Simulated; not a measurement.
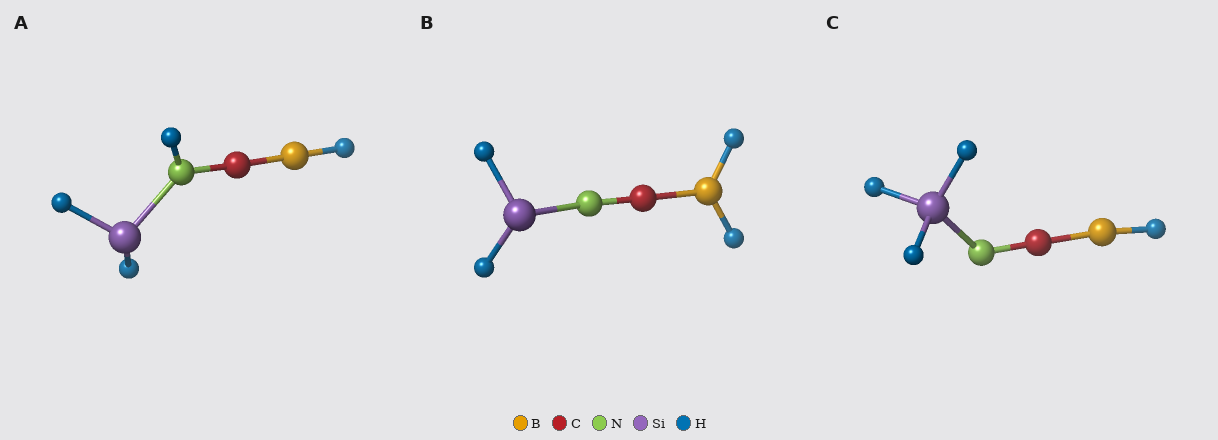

3 stationary structures of one formula. Geometries: PBE-D4/def2-SVP. Electronic energies: PBE-D4/def2-SVP, without zero-point energy. No frequency run is at hand to confirm each as a minimum. Each is one conformer, not always the lowest.

> Rank them by energy, lowest first.

B is lowest (Cs); C lies 1.401 eV above it (Cs), A lies 1.688 eV above it (C1).

Time and hardware: 3 timed runs behind this (inputs of 8 atoms) took 18 to 63 s of wall time each, on 2 threads of Intel Xeon Platinum 8259CL. The hosts were shared, and the program was a development build.
